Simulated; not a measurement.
# Run report: Si₂PH₉, geometry relaxation (part 2 of 2)

The same run, continued: Si₂PH₉; RKS PBE/6-31G*. The input holds or restrains some coordinates. It belongs to a series of runs on one base structure; here: pulled along the bonds that form and break, towards end A.

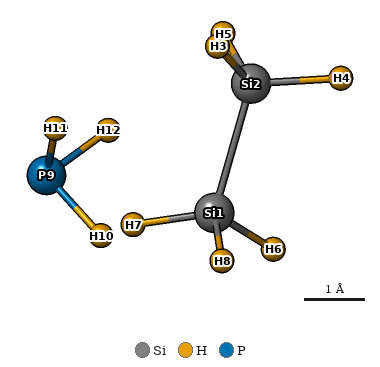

Fig. 1: The geometry at step 11 of the log (ball-and-stick view, seen at a tilt; atoms are numbered from 1 in the order of the input).

**Trajectory as extended XYZ, continued**
```
12
Properties=species:S:1:pos:R:3:forces:R:3 step=5 energy=-25172.08778
Si    0.2119    0.0017    0.1732   -0.9047   0.0678  -1.6824
Si    0.4474    0.0326    2.4549   -3.0125  -0.0494   1.0452
H    -1.0548   -0.3852    3.0368    1.6675   0.1950  -0.4436
H     1.1602   -1.0301    3.1340    1.0103  -0.4091   0.3248
H     0.3798    1.3869    3.0723    0.6466   0.2000   0.0223
H     1.5122   -0.0079   -0.5312    0.5693  -0.0475  -0.0998
H    -0.5853    1.1626   -0.4273    0.5772  -0.1176   0.4623
H    -0.5927   -1.1666   -0.4161    0.5406   0.1216   0.5339
P    -3.0926    0.2234    0.8520   -1.4751  -0.1841   0.5489
H    -3.0383   -0.9711    0.0123    0.4268   0.1923   0.5965
H    -2.7105   -0.5369    2.1610   -2.4730  -0.5993  -0.1332
H    -1.9680   -0.0212    1.6872    2.4269   0.6303  -1.1748
12
Properties=species:S:1:pos:R:3:forces:R:3 step=6 energy=-25173.08913
Si    0.1592    0.0096    0.2055    0.6170  -0.0856  -1.7036
Si    0.4449    0.0204    2.4705   -1.6365  -0.0569   1.1496
H    -0.9465   -0.3819    3.0060    0.4981  -0.0289  -0.0676
H     1.2504   -1.0311    3.1371    0.6059   0.0373  -0.0540
H     0.4591    1.3961    3.0686    0.5485   0.0260  -0.0567
H     1.5056   -0.0114   -0.5013   -0.0662  -0.0035   0.1826
H    -0.5574    1.1830   -0.3859    0.1260   0.1829   0.2460
H    -0.5663   -1.1798   -0.3649    0.1394  -0.1014   0.3157
P    -3.1865    0.2238    0.8421   -0.5435  -0.8071   1.2276
H    -3.0103   -0.9745    0.0445    0.0805   0.1652   0.2796
H    -2.9050   -0.5660    2.1315   -2.1342  -0.1866  -0.4527
H    -1.9778   -0.0006    1.5553    1.7650   0.8587  -1.0665
12
Properties=species:S:1:pos:R:3:forces:R:3 step=7 energy=-25173.82098
Si    0.1404    0.0116    0.2277    1.0412  -0.1109  -1.7011
Si    0.4525    0.0135    2.4855   -1.0198   0.0082   1.0893
H    -0.9047   -0.3864    3.0053    0.0442  -0.1263   0.1506
H     1.3123   -1.0244    3.1276    0.4452   0.1378  -0.1481
H     0.5161    1.3990    3.0641    0.4734  -0.0300  -0.0667
H     1.4953   -0.0107   -0.4806   -0.1828   0.0124   0.2136
H    -0.5491    1.1976   -0.3580    0.0024   0.2064   0.1861
H    -0.5582   -1.1895   -0.3332    0.0202  -0.1324   0.2361
P    -3.2113    0.1948    0.8573   -0.3199  -0.7102   1.4185
H    -3.0052   -0.9802    0.0576   -0.0003  -0.0413   0.0603
H    -3.0948   -0.6031    2.1218   -1.5860   0.0045  -0.5686
H    -1.9237    0.0656    1.4340    1.0821   0.7818  -0.8699
12
Properties=species:S:1:pos:R:3:forces:R:3 step=8 energy=-25174.35822
Si    0.1273    0.0102    0.2564    1.1607  -0.0794  -1.7630
Si    0.4582    0.0031    2.5058   -0.5925   0.0507   1.0862
H    -0.8791   -0.4019    3.0321   -0.1075  -0.1426   0.2682
H     1.3865   -1.0112    3.1045    0.2805   0.1752  -0.1842
H     0.5880    1.3975    3.0569    0.3596  -0.0837  -0.0607
H     1.4791   -0.0077   -0.4564   -0.1648   0.0133   0.2057
H    -0.5483    1.2129   -0.3186   -0.0106   0.1307   0.1497
H    -0.5574   -1.2023   -0.2926   -0.0246  -0.1028   0.1735
P    -3.2346    0.1492    0.8962   -0.2284   0.0006   0.0091
H    -3.0053   -1.0054    0.0649   -0.0941   0.0552   0.0978
H    -3.2808   -0.6277    2.0780   -0.7498  -0.4580   0.3682
H    -1.8642    0.1711    1.2819    0.1715   0.4408  -0.3504
12
Properties=species:S:1:pos:R:3:forces:R:3 step=9 energy=-25174.57723
Si    0.1245   -0.0189    0.2708    0.7594  -0.0759  -1.5616
Si    0.4257   -0.0158    2.5193   -0.1340   0.0773   1.0851
H    -0.8447   -0.4409    3.1916   -0.0068  -0.0799   0.0705
H     1.4839   -0.9714    2.9922    0.1146   0.1445  -0.0729
H     0.6491    1.3949    2.9932    0.2165  -0.0897   0.0145
H     1.4617   -0.0084   -0.4556   -0.1035  -0.0069   0.2218
H    -0.5983    1.1773   -0.2649    0.0292   0.0523   0.0346
H    -0.5597   -1.2599   -0.2109    0.0033  -0.0551   0.0403
P    -3.2415    0.1596    0.8437   -0.4405  -0.0656   0.1174
H    -2.8748   -0.9563    0.0131   -0.0309   0.0943   0.0565
H    -3.4407   -0.6875    1.9738   -0.4491  -0.2131   0.1215
H    -1.9159    0.3152    1.3428    0.0418   0.2178  -0.1277
12
Properties=species:S:1:pos:R:3:forces:R:3 step=10 energy=-25174.65926
Si    0.1026   -0.0533    0.2607    0.7134  -0.0771  -1.3719
Si    0.4105   -0.0268    2.5024    0.0455  -0.0065   1.1792
H    -0.7930   -0.5102    3.2613    0.0366  -0.0124  -0.0002
H     1.5557   -0.9176    2.8983    0.0394   0.0864  -0.0459
H     0.6685    1.3824    2.9592    0.0880  -0.0403   0.0084
H     1.4751    0.0122   -0.3768   -0.0700   0.0030   0.0730
H    -0.6467    1.1168   -0.2953   -0.0192   0.0102  -0.0032
H    -0.4948   -1.3375   -0.2271   -0.0352  -0.0106   0.0281
P    -3.2480    0.1875    0.8261   -0.5510   0.0355   0.0402
H    -2.7419   -0.8991    0.0390   -0.0392   0.0243   0.0379
H    -3.6258   -0.6826    1.8982   -0.2000  -0.1006   0.0276
H    -1.9928    0.4162    1.4628   -0.0084   0.0880   0.0268
12
Properties=species:S:1:pos:R:3:forces:R:3 step=11 energy=-25174.69159
Si    0.1238   -0.0457    0.2563    0.5671  -0.0772  -1.3021
Si    0.4268   -0.0216    2.4966    0.1274  -0.0100   1.1880
H    -0.7531   -0.5356    3.2750    0.0516   0.0060  -0.0276
H     1.6009   -0.8878    2.8546    0.0391   0.0377  -0.0058
H     0.6913    1.3815    2.9647    0.0459  -0.0134   0.0113
H     1.4946    0.0235   -0.3761   -0.0507   0.0068   0.0400
H    -0.6405    1.1188   -0.2933   -0.0367  -0.0057   0.0022
H    -0.4804   -1.3343   -0.2139   -0.0068   0.0008   0.0023
P    -3.2283    0.1980    0.7892   -0.5984   0.0059   0.0544
H    -2.7382   -0.9488    0.0819   -0.0280   0.0201   0.0390
H    -3.8004   -0.6126    1.8303   -0.1030   0.0030  -0.0526
H    -2.0271    0.3524    1.5437   -0.0074   0.0260   0.0509
12
Properties=species:S:1:pos:R:3:forces:R:3 step=12 energy=-25174.71095
Si    0.1446   -0.0436    0.2519    0.4190  -0.0528  -1.2544
Si    0.4485   -0.0169    2.4900    0.2544  -0.0088   1.2064
H    -0.7157   -0.5528    3.2737    0.0298   0.0019  -0.0082
H     1.6452   -0.8595    2.8334    0.0082   0.0089  -0.0013
H     0.7176    1.3812    2.9705   -0.0002   0.0011  -0.0042
H     1.5098    0.0422   -0.3799   -0.0156   0.0172  -0.0031
H    -0.6512    1.1087   -0.2833   -0.0141  -0.0222   0.0028
H    -0.4561   -1.3369   -0.2113    0.0085  -0.0013  -0.0004
P    -3.2051    0.2125    0.7647   -0.6496  -0.1972   0.2602
H    -2.7442   -0.9872    0.1226   -0.0587   0.0566   0.0459
H    -3.9670   -0.5410    1.7550    0.1794   0.2160  -0.2729
H    -2.0569    0.2812    1.6218   -0.1612  -0.0194   0.0291
12
Properties=species:S:1:pos:R:3:forces:R:3 step=13 energy=-25174.73368
Si    0.1810   -0.0543    0.2391    0.2977  -0.0553  -1.2418
Si    0.4542   -0.0222    2.4807    0.3844   0.0052   1.1881
H    -0.6812   -0.6108    3.2670    0.0063   0.0021  -0.0252
H     1.6858   -0.8188    2.8178   -0.0082   0.0243   0.0175
H     0.6737    1.3849    2.9622   -0.0157  -0.0138   0.0095
H     1.5351    0.1080   -0.4034   -0.0422   0.0084   0.0333
H    -0.6947    1.0445   -0.2866    0.0232  -0.0237  -0.0004
H    -0.3590   -1.3782   -0.2157   -0.0054  -0.0033  -0.0132
P    -3.1570    0.2500    0.7715   -0.6046  -0.0292   0.0451
H    -2.7925   -1.0012    0.1713   -0.0033   0.0216   0.0048
H    -4.0794   -0.3953    1.6768    0.0367   0.0720  -0.0795
H    -2.0967    0.1814    1.7284   -0.0689  -0.0085   0.0619
12
Properties=species:S:1:pos:R:3:forces:R:3 step=14 energy=-25174.73833
Si    0.1947   -0.0899    0.2311    0.2966  -0.0819  -1.1835
Si    0.4629   -0.0282    2.4725    0.3492   0.0131   1.1567
H    -0.6345   -0.6890    3.2503   -0.0318  -0.0187   0.0081
H     1.7379   -0.7408    2.8241    0.0338   0.0036   0.0121
H     0.5855    1.3884    2.9532   -0.0162   0.0256   0.0119
H     1.5380    0.1561   -0.3968    0.0148   0.0163  -0.0205
H    -0.7489    0.9412   -0.3054    0.0136   0.0304  -0.0100
H    -0.2568   -1.4441   -0.2252   -0.0371  -0.0469  -0.0058
P    -3.1213    0.3149    0.8181   -0.6069   0.1311  -0.0995
H    -2.8414   -0.9188    0.1464    0.0030  -0.0358  -0.0189
H    -4.1322   -0.2912    1.6416   -0.0411  -0.0093   0.0012
H    -2.1145    0.0892    1.7992    0.0222  -0.0276   0.1482
12
Properties=species:S:1:pos:R:3:forces:R:3 step=15 energy=-25174.74531
Si    0.2071   -0.0869    0.2259    0.2952  -0.0861  -1.2474
Si    0.4672   -0.0269    2.4685    0.3383   0.0257   1.2114
H    -0.6034   -0.7585    3.2260    0.0121   0.0016  -0.0101
H     1.7811   -0.6627    2.8320   -0.0066   0.0094   0.0056
H     0.4992    1.3923    2.9627   -0.0203  -0.0130   0.0000
H     1.5609    0.0775   -0.4108   -0.0083  -0.0210   0.0053
H    -0.6527    1.0163   -0.3124   -0.0302  -0.0221   0.0166
H    -0.3412   -1.4119   -0.2245    0.0078   0.0349  -0.0001
P    -3.1126    0.3005    0.8181   -0.5667   0.0924  -0.1058
H    -2.8658   -0.9564    0.1721   -0.0035   0.0074   0.0034
H    -4.1541   -0.2586    1.6390    0.0115   0.0040   0.0050
H    -2.1163    0.0631    1.8123   -0.0293  -0.0332   0.1160
12
Properties=species:S:1:pos:R:3:forces:R:3 step=16 energy=-25174.74473 accepted=F
Si    0.2325   -0.1277    0.2253    0.2046  -0.1193  -1.2608
Si    0.4832   -0.0430    2.4687    0.3913   0.1504   1.4324
H    -0.5112   -0.9170    3.2043    0.1612   0.1209  -0.0992
H     1.8802   -0.5051    2.8554   -0.2797   0.0931  -0.0468
H     0.3090    1.3862    2.9637    0.0364  -0.3214  -0.0818
H     1.5623    0.0583   -0.4531   -0.0067  -0.0082   0.0255
H    -0.6802    0.9485   -0.2823    0.0312  -0.0120  -0.0184
H    -0.3119   -1.4602   -0.2091    0.0184   0.0257   0.0035
P    -3.0722    0.3696    0.8365   -0.4688  -0.1168   0.0645
H    -2.9237   -0.8862    0.1448    0.0102   0.1265   0.0417
H    -4.1852   -0.1348    1.6081    0.1039   0.0477  -0.0174
H    -2.1133   -0.0007    1.8465   -0.2020   0.0135  -0.0432
12
Properties=species:S:1:pos:R:3:forces:R:3 step=17 energy=-25174.74843
Si    0.2132   -0.1023    0.2225    0.2780  -0.0953  -1.2609
Si    0.4739   -0.0350    2.4652    0.2992   0.0421   1.2939
H    -0.5674   -0.8299    3.2031    0.0307   0.0082  -0.0211
H     1.8167   -0.5953    2.8572   -0.0433   0.0263  -0.0326
H     0.4077    1.3816    2.9736   -0.0048  -0.0608  -0.0357
H     1.5614    0.0529   -0.4286   -0.0238   0.0047  -0.0011
H    -0.6658    0.9953   -0.2993    0.0255  -0.0144   0.0021
H    -0.3467   -1.4221   -0.2279    0.0154   0.0177   0.0178
P    -3.1013    0.3242    0.8159   -0.5860   0.0658  -0.0761
H    -2.8714   -0.9379    0.1711   -0.0026   0.0273   0.0200
H    -4.1439   -0.2222    1.6463    0.0137   0.0126  -0.0220
H    -2.1070    0.0785    1.8099   -0.0019  -0.0343   0.1156
```

The run was set up as follows.

**Input file**
```yaml
crystal:
  periodic: [false, false, false]
  atoms:
    - { symbol: Si, position_ang: [0.0, 0.0, 0.0] }
    - { symbol: Si, position_ang: [0.0, 0.0, 2.57] }
    - { symbol: H, position_ang: [-1.3148, -0.4067, 3.0574] }
    - { symbol: H, position_ang: [1.0096, -0.9353, 3.0574] }
    - { symbol: H, position_ang: [0.3052, 1.342, 3.0574] }
    - { symbol: H, position_ang: [1.3768, 0.0, -0.4862] }
    - { symbol: H, position_ang: [-0.6877, 1.1914, -0.4862] }
    - { symbol: H, position_ang: [-0.6877, -1.1914, -0.4862] }
    - { symbol: P, position_ang: [-2.3535, 0.0, 0.782] }
    - { symbol: H, position_ang: [-3.1199, -0.8853, -0.0213] }
    - { symbol: H, position_ang: [-2.4033, -0.4268, 2.1354] }
    - { symbol: H, position_ang: [-1.4553, 0.0, 2.0293] }
basis:
  gaussian: { orbitals: "6-31G*" }
hamiltonian:
  xc: pbe
relax:
  f_tol: 0.15
  max_steps: 25
  restrain:
    - { distance: [0, 8], at: 3.38, k: 30.0 }
    - { distance: [11, 1], at: 2.66, k: 30.0 }
    - { distance: [0, 1], at: 2.22, k: 30.0 }
    - { distance: [11, 8], at: 1.42, k: 30.0 }
```

Launched with:
```bash
dft run input.yaml --threads 1 --pin off --max-ram 2048MiB --backend cpu --events-out ev --progress --plain --runs-dir out
```

**Results in brief**

- outcome: converged under the restraints of the input
- total energy: −25174.7485 eV
- mean-field energy: −25174.7485 eV
- largest force (length of the vector) at the end, held atoms and coordinates included: 1.329 eV/Å
- hardware: 1 thread of Arm Neoverse V2, 24 GiB of memory available, shared host
- wall time: 44 s
- peak memory: 0.13 GiB
